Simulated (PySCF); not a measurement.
## Geometry relaxation of C2H6FNSi

- system: C2H6FNSi
- method: PBE0-D3(BJ)/def2-SVP geometry optimisation, gas phase (PySCF 2.14.0)

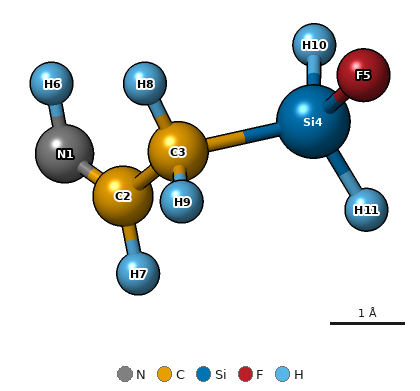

The structure as given in the input (ball-and-stick view, seen at a tilt; atoms are numbered from 1 in the order of the input).

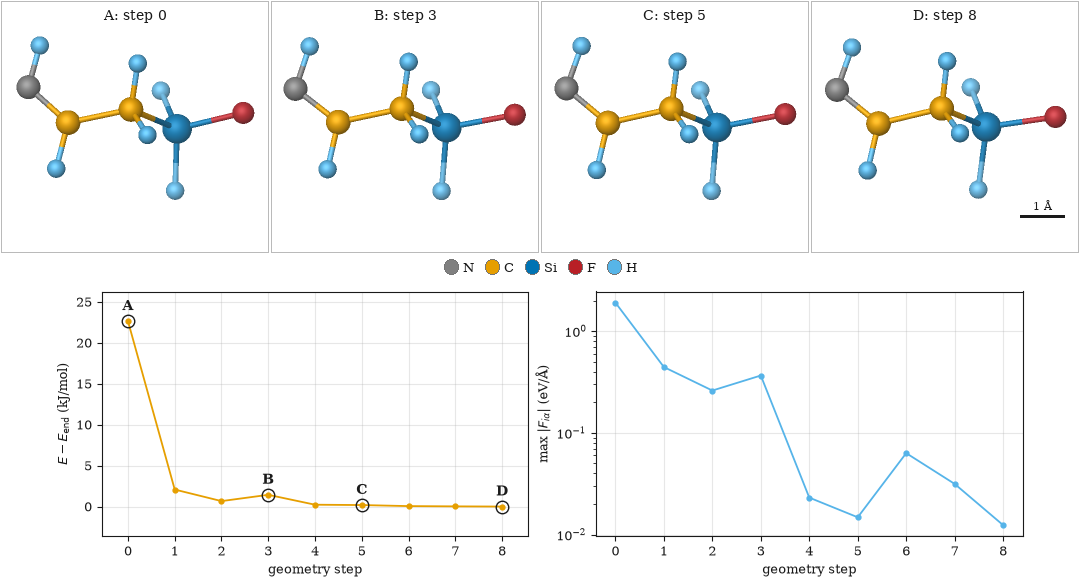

Frames of the relaxation (ball-and-stick view, seen at a tilt) above the curves, on which the letters mark them (steps are counted from 0).

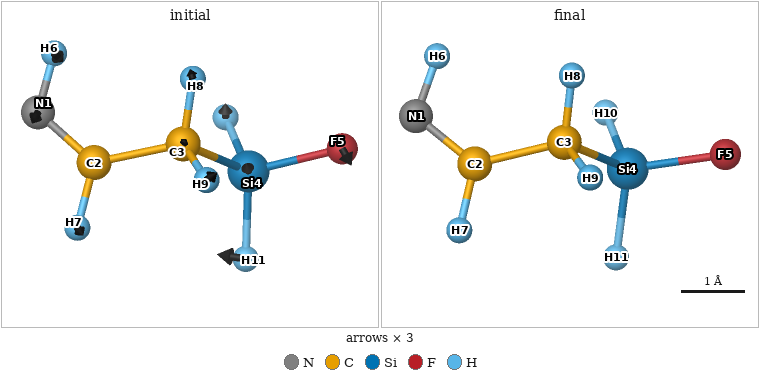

Before (left) and after (right) the relaxation, at one scale (ball-and-stick view, seen at a tilt). The black arrows give the displacements, magnified 3 times. The energy falls by 22.6 kJ/mol in 8 geometry steps. The largest force component goes from 1.9 to 0.012 eV/Å. The atom that moves furthest after the best rigid fit is H11 (0.16 Å). By element the largest moves are H 0.16 Å, F 0.11 Å, N 0.08 Å, Si 0.07 Å, C 0.03 Å. Among the contacts that change: C3–Si4 1.959 → 1.882 Å, Si4–H11 1.436 → 1.489 Å, N1–H6 0.987 → 1.028 Å, C3–H9 1.064 → 1.103 Å. Among the angles that change: C2–N1–H6 116.8° → 110.3°, H10–Si4–H11 115.7° → 111.1°, C3–Si4–F5 104.9° → 108.6°. (Atoms are counted from 1 in the order of the input.)

The input that produced these results follows, with the program's output.

Input
```
{"job": {"xc": "PBE0", "basis": "def2-SVP", "d3": "d3bj", "grid": 1, "shake": 0.01, "kind": "geom"}, "charge": 0, "multiplicity": 1}
N     -1.911710     0.075110     1.219870
C     -1.266270     0.494140     0.231970
C     -0.317950    -0.272060    -0.609660
Si     1.530590     0.085020    -0.066960
F      2.428890    -0.792940    -1.059830
H     -1.809010    -0.880050     1.445770
H     -1.368490     1.545140    -0.027280
H     -0.479340    -1.335840    -0.517060
H     -0.416010     0.015720    -1.629730
H      1.774100    -0.422560     1.281610
H      1.873310     1.462490    -0.284350
```

The first line tells a small driver script what to run in PySCF; the rest is the geometry in Å.

Launched with:
```bash
OMP_NUM_THREADS=1 python <driver script> task.json out
```

What the program printed
```
step   0  E = -523.29647995  max force = 0.037074
step   1  E = -523.30431151  max force = 0.008627
step   2  E = -523.30484928  max force = 0.005068
step   3  E = -523.30455660  max force = 0.007122
step   4  E = -523.30501708  max force = 0.000450
step   5  E = -523.30503309  max force = 0.000288
step   6  E = -523.30508170  max force = 0.001229
step   7  E = -523.30509425  max force = 0.000612
step   8  E = -523.30510301  max force = 0.000242
optimisation converged
```

Trajectory as extended XYZ (Å, eV, eV/Å), 9 frames, from step=0 to step=8
```
11
Properties=species:S:1:pos:R:3:forces:R:3 step=0 energy=-14239.62252
N    -1.9117    0.0751    1.2199   -1.2319   1.9064   0.8204
C    -1.2663    0.4941    0.2320    0.4750  -0.6002  -0.3087
C    -0.3180   -0.2721   -0.6097    1.4025   0.5764   1.3800
Si    1.5306    0.0850   -0.0670   -1.8722  -0.8768  -0.4577
F     2.4289   -0.7929   -1.0598    0.6788  -0.5112  -0.6295
H    -1.8090   -0.8800    1.4458    0.4803  -1.7550   0.0638
H    -1.3685    1.5451   -0.0273   -0.1207   0.6453  -0.1169
H    -0.4793   -1.3358   -0.5171   -0.0809  -0.7827   0.0507
H    -0.4160    0.0157   -1.6297    0.0232   0.3209  -1.3906
H     1.7741   -0.4226    1.2816    0.0280   0.0087   0.5511
H     1.8733    1.4625   -0.2843    0.2180   1.0683   0.0375
11
Properties=species:S:1:pos:R:3:forces:R:3 step=1 energy=-14239.83563
N    -1.9042    0.1532    1.2319   -0.0507  -0.4196   0.2518
C    -1.2598    0.5278    0.2094    0.0737   0.2681  -0.0835
C    -0.3672   -0.2727   -0.6794    0.3213  -0.1598  -0.4436
Si    1.4778    0.0154   -0.3505   -0.2173   0.1463   0.1712
F     2.3691   -0.8554   -1.4032   -0.1841   0.1055   0.1005
H    -1.7667   -0.8589    1.4125   -0.0069   0.3736  -0.1340
H    -1.3435    1.6007   -0.0578    0.0128  -0.1002   0.0161
H    -0.5643   -1.3559   -0.5776   -0.0003   0.0753  -0.0136
H    -0.5224    0.0084   -1.7438   -0.0562  -0.1001   0.2369
H     1.7951   -0.4129    1.0382    0.0942  -0.0968  -0.0224
H     1.8117    1.4613   -0.5163    0.0136  -0.0924  -0.0793
11
Properties=species:S:1:pos:R:3:forces:R:3 step=2 energy=-14239.85026
N    -1.8792    0.1378    1.2326   -0.0850   0.0474   0.1216
C    -1.2552    0.5419    0.2067    0.0251  -0.1672   0.0348
C    -0.3686   -0.2724   -0.6796    0.0987   0.0569  -0.2606
Si    1.4563    0.0245   -0.3332    0.0101   0.0672   0.0809
F     2.3263   -0.8489   -1.3944   -0.0156  -0.0108  -0.0195
H    -1.7162   -0.8686    1.3731   -0.0145   0.0770   0.0000
H    -1.3461    1.6124   -0.0558   -0.0005  -0.0352   0.0226
H    -0.5669   -1.3523   -0.5691   -0.0272   0.0285   0.0248
H    -0.5330   -0.0040   -1.7391    0.0100  -0.0360   0.0247
H     1.8053   -0.4199    1.0446    0.0066  -0.0291  -0.0222
H     1.8031    1.4604   -0.5227   -0.0079   0.0013  -0.0069
11
Properties=species:S:1:pos:R:3:forces:R:3 step=3 energy=-14239.84230
N    -1.8892    0.1660    1.2539    0.1881  -0.0570  -0.2056
C    -1.2477    0.5095    0.2140   -0.1178   0.3662  -0.0708
C    -0.3577   -0.2842   -0.6946   -0.2639  -0.1409   0.3086
Si    1.4510    0.0347   -0.3316    0.1606  -0.0082   0.0242
F     2.3120   -0.8045   -1.4234    0.0991  -0.0720  -0.0952
H    -1.7519   -0.8324    1.4276   -0.0090  -0.2609   0.1093
H    -1.3289    1.5746   -0.0615    0.0126   0.1102  -0.0509
H    -0.5457   -1.3653   -0.5971    0.0155  -0.0715   0.0282
H    -0.5336   -0.0073   -1.7448   -0.0133   0.0585  -0.0764
H     1.8310   -0.4530    1.0238   -0.0497   0.0226  -0.0117
H     1.7864    1.4729   -0.5033   -0.0222   0.0529   0.0403
11
Properties=species:S:1:pos:R:3:forces:R:3 step=4 energy=-14239.85483
N    -1.8769    0.1484    1.2465    0.0231   0.0167  -0.0192
C    -1.2529    0.5283    0.2098   -0.0091  -0.0015   0.0228
C    -0.3663   -0.2779   -0.6883   -0.0120  -0.0058  -0.0094
Si    1.4559    0.0300   -0.3358   -0.0005   0.0112   0.0139
F     2.3228   -0.8248   -1.4148    0.0120  -0.0036  -0.0196
H    -1.7254   -0.8550    1.4076    0.0053  -0.0108  -0.0036
H    -1.3411    1.5970   -0.0584   -0.0073   0.0016   0.0008
H    -0.5603   -1.3585   -0.5800   -0.0038   0.0005   0.0186
H    -0.5375   -0.0068   -1.7442    0.0021  -0.0027  -0.0048
H     1.8151   -0.4397    1.0303   -0.0029  -0.0092  -0.0075
H     1.7925    1.4700   -0.5095   -0.0071   0.0037   0.0078
11
Properties=species:S:1:pos:R:3:forces:R:3 step=5 energy=-14239.85526
N    -1.8689    0.1477    1.2515    0.0024   0.0044   0.0052
C    -1.2522    0.5283    0.2112    0.0056   0.0010  -0.0009
C    -0.3683   -0.2787   -0.6888   -0.0064   0.0021  -0.0148
Si    1.4542    0.0308   -0.3384   -0.0025   0.0033   0.0019
F     2.3216   -0.8170   -1.4230    0.0064   0.0057  -0.0081
H    -1.7137   -0.8555    1.4108    0.0031  -0.0066   0.0048
H    -1.3445    1.5965   -0.0581   -0.0036  -0.0007   0.0001
H    -0.5616   -1.3591   -0.5774   -0.0049   0.0027   0.0126
H    -0.5419   -0.0089   -1.7447    0.0024  -0.0057  -0.0025
H     1.8146   -0.4459    1.0247    0.0011  -0.0083  -0.0052
H     1.7864    1.4727   -0.5047   -0.0035   0.0021   0.0069
11
Properties=species:S:1:pos:R:3:forces:R:3 step=6 energy=-14239.85658
N    -1.8260    0.1452    1.2811   -0.0191  -0.0111   0.0632
C    -1.2492    0.5237    0.2182    0.0273  -0.0018  -0.0467
C    -0.3797   -0.2846   -0.6952    0.0175   0.0182   0.0029
Si    1.4433    0.0365   -0.3535   -0.0042  -0.0304  -0.0470
F     2.3173   -0.7611   -1.4727   -0.0121   0.0304   0.0351
H    -1.6471   -0.8536    1.4464   -0.0124   0.0082   0.0016
H    -1.3645    1.5875   -0.0599   -0.0074  -0.0116  -0.0048
H    -0.5677   -1.3644   -0.5701   -0.0069   0.0066  -0.0147
H    -0.5676   -0.0204   -1.7499    0.0020  -0.0096   0.0018
H     1.8162   -0.4864    0.9887    0.0096   0.0005   0.0045
H     1.7508    1.4884   -0.4701    0.0057   0.0006   0.0041
11
Properties=species:S:1:pos:R:3:forces:R:3 step=7 energy=-14239.85693
N    -1.8120    0.1454    1.2923   -0.0268  -0.0150   0.0219
C    -1.2484    0.5197    0.2203    0.0128   0.0022  -0.0294
C    -0.3825   -0.2876   -0.6975    0.0076   0.0087   0.0106
Si    1.4402    0.0392   -0.3584    0.0005  -0.0229  -0.0315
F     2.3193   -0.7365   -1.4883   -0.0120   0.0201   0.0264
H    -1.6323   -0.8527    1.4598    0.0092   0.0107   0.0093
H    -1.3734    1.5809   -0.0633    0.0037  -0.0049   0.0016
H    -0.5679   -1.3676   -0.5706   -0.0048   0.0014  -0.0150
H    -0.5756   -0.0247   -1.7514    0.0027  -0.0047  -0.0005
H     1.8199   -0.4996    0.9756    0.0049   0.0031   0.0044
H     1.7385    1.4945   -0.4555    0.0023   0.0011   0.0022
11
Properties=species:S:1:pos:R:3:forces:R:3 step=8 energy=-14239.85716
N    -1.8043    0.1443    1.2973    0.0109  -0.0029   0.0020
C    -1.2501    0.5152    0.2187   -0.0032   0.0066  -0.0027
C    -0.3844   -0.2902   -0.7010    0.0064  -0.0028   0.0124
Si    1.4368    0.0413   -0.3595    0.0047  -0.0051  -0.0035
F     2.3231   -0.7162   -1.4948   -0.0040   0.0029   0.0056
H    -1.6125   -0.8500    1.4734   -0.0045  -0.0019  -0.0020
H    -1.3832    1.5741   -0.0693   -0.0067  -0.0027  -0.0067
H    -0.5683   -1.3706   -0.5763   -0.0033  -0.0014  -0.0085
H    -0.5787   -0.0268   -1.7545    0.0025   0.0021  -0.0001
H     1.8194   -0.5093    0.9692   -0.0010   0.0040   0.0030
H     1.7278    1.4991   -0.4400   -0.0018   0.0013   0.0005
```

Key numbers

| quantity | value |
| --- | --- |
| outcome | converged |
| total energy | −523.305103 hartree |
| dipole moment | 0.97 D |
| point group | C1 |
| hardware | 1 CPU thread, shared host |
| wall time | 62 s |
| peak memory | 0.43 GiB |

Hardware: one thread of Intel Xeon at 2.5 GHz. The machine was shared with other jobs.
